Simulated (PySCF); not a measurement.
**Atomic calculation, with input and output: Ti⁻**

- system: Ti⁻, configuration 1s2 2s2 2p6 3s2 3p6 3d3 4s2, multiplicity 4.
- method: unrestricted M06-L, aug-cc-pVQZ-DK, spin-free X2C-1e, Gaussian nucleus (PySCF)

Input:
```python
from pyscf import gto, scf, dft, mp, cc
import basis_set_exchange as bse
mol = gto.M(atom="Ti 0 0 0", charge=-1, spin=3, symmetry="D2h",
            basis=gto.basis.parse(bse.get_basis("aug-cc-pVQZ-DK", elements=["Ti"], fmt="nwchem")),
            nucmod="G")
mf = dft.UKS(mol, xc="M06L").sfx2c1e()
mf.irrep_nelec = {'Ag': (4, 4), 'B1g': (1, 0), 'B2g': (1, 0), 'B3g': (1, 0), 'B1u': (2, 2), 'B2u': (2, 2), 'B3u': (2, 2)}
mf.kernel()
```

The script is an equivalent of what the driver set up; the driver started from orbitals of its own, so the log can be shorter than this script's would be, and it computed the properties (radii, ⟨L²⟩, response) afterwards. It held the occupations shell by shell, which the script's counts by irreducible representation don't always enforce.

Hardware: 1 CPU thread, shared host.

Log (extracts):
```
damping factor = 0
level_shift factor = 0
DIIS = <class 'pyscf.scf.diis.CDIIS'>
diis_start_cycle = 1
diis_space = 10
diis_damp = 0
SCF conv_tol = 1e-09
SCF conv_tol_grad = None
number electrons alpha = 13  beta = 10
XC functionals = M06L
    Y. Zhao and D. G. Truhlar.,  J. Chem. Phys. 125, 194101 (2006)
    Y. Zhao and D. G. Truhlar.,  J. Chem. Phys. 125, 194101 (2006)
    Y. Zhao and D. G. Truhlar.,  Theor. Chem. Acc. 120, 215 (2008)
cycle= 1 E= -853.672028433981  delta_E= -0.022  |g|= 0.0945  |ddm|= 6.82
cycle= 2 E= -853.665877400065  delta_E= 0.00615  |g|= 0.161  |ddm|= 3.48
cycle= 3 E= -853.675665024659  delta_E= -0.00979  |g|= 0.0525  |ddm|= 0.557
cycle= 4 E= -853.67780763347  delta_E= -0.00214  |g|= 0.0323  |ddm|= 0.474
cycle= 5 E= -853.678698377118  delta_E= -0.000891  |g|= 0.0183  |ddm|= 0.278
cycle= 6 E= -853.678073244189  delta_E= 0.000625  |g|= 0.031  |ddm|= 1.01
cycle= 7 E= -853.679232889236  delta_E= -0.00116  |g|= 0.00544  |ddm|= 0.995
cycle= 8 E= -853.679245911399  delta_E= -1.3e-05  |g|= 0.00257  |ddm|= 0.0824
cycle= 9 E= -853.679253406006  delta_E= -7.49e-06  |g|= 0.00035  |ddm|= 0.0544
cycle= 10 E= -853.679253537253  delta_E= -1.31e-07  |g|= 0.000139  |ddm|= 0.00608
cycle= 11 E= -853.679253562727  delta_E= -2.55e-08  |g|= 2.86e-05  |ddm|= 0.00446
cycle= 12 E= -853.679253563802  delta_E= -1.07e-09  |g|= 4.74e-06  |ddm|= 0.000539
cycle= 13 E= -853.679253563819  delta_E= -1.73e-11  |g|= 2.55e-06  |ddm|= 0.000128
converged SCF energy = -853.679253563819  <S^2> = 3.7602219  2S+1 = 4.0051077
```

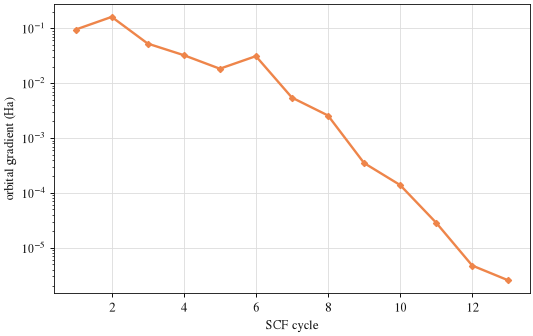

Figure 1. Convergence: orbital gradient against the SCF cycle. The residual falls almost steadily, with no more than small rises or pauses. It goes from 0.095 to 2.6×10⁻⁶ in 13 steps.

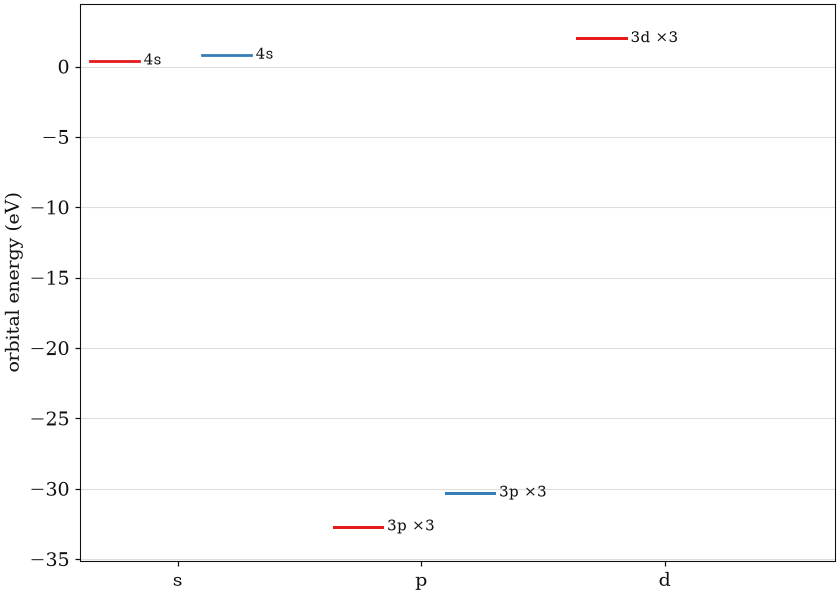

Figure 2. Orbital energies of the mean field, from the top down to −32.7 eV, by angular momentum, α spin at the left of each column and β at the right; ×n counts the orbitals under one label. The highest filled orbital is 3d α at 2.00 eV, the lowest empty one p α at 2.24 eV. A filled level above zero isn't a property of the atom (see the remarks).

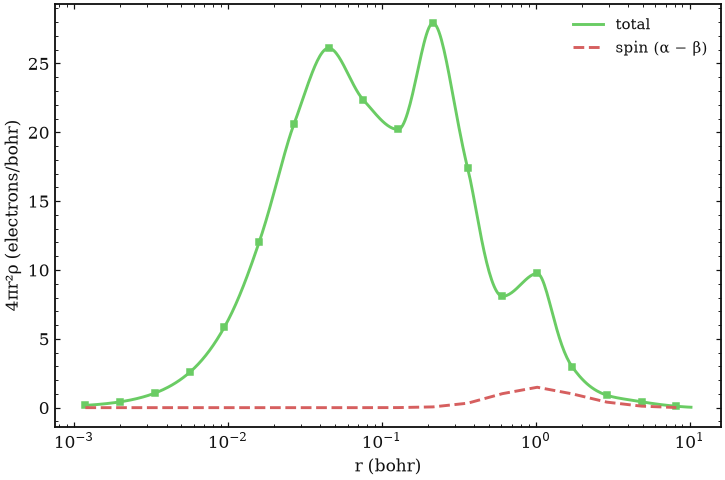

Figure 3. Spherically averaged radial density 4πr²ρ of the mean field and its spin part; markers are the stored points, which are sparse, and the line is a monotone interpolation between them. The largest stored value is 27.9 electrons/bohr at r = 0.22 bohr. Root-mean-square radii of the shells: 2p 0.321, 2s 0.351, 3s 1.09, 3p 1.19, 3d 2.76, 4s 5.01 bohr. That of 3d and 4s is set by the basis, since the level lies above zero.

Results in brief:

- outcome: converged; a filled orbital lies above zero
- total energy: −853.679254 hartree
- ⟨S²⟩: 3.760
- ⟨L²⟩: 12.03
- SCF iterations: 13
- CPU time: 22 s (integrals apart)

Remarks:

The highest filled orbital (3d, 2.00 eV) lies above zero. That is common for anions, where the functional's self-interaction leaves the outer electrons unbound; only the finite basis holds them, so such levels depend on it.
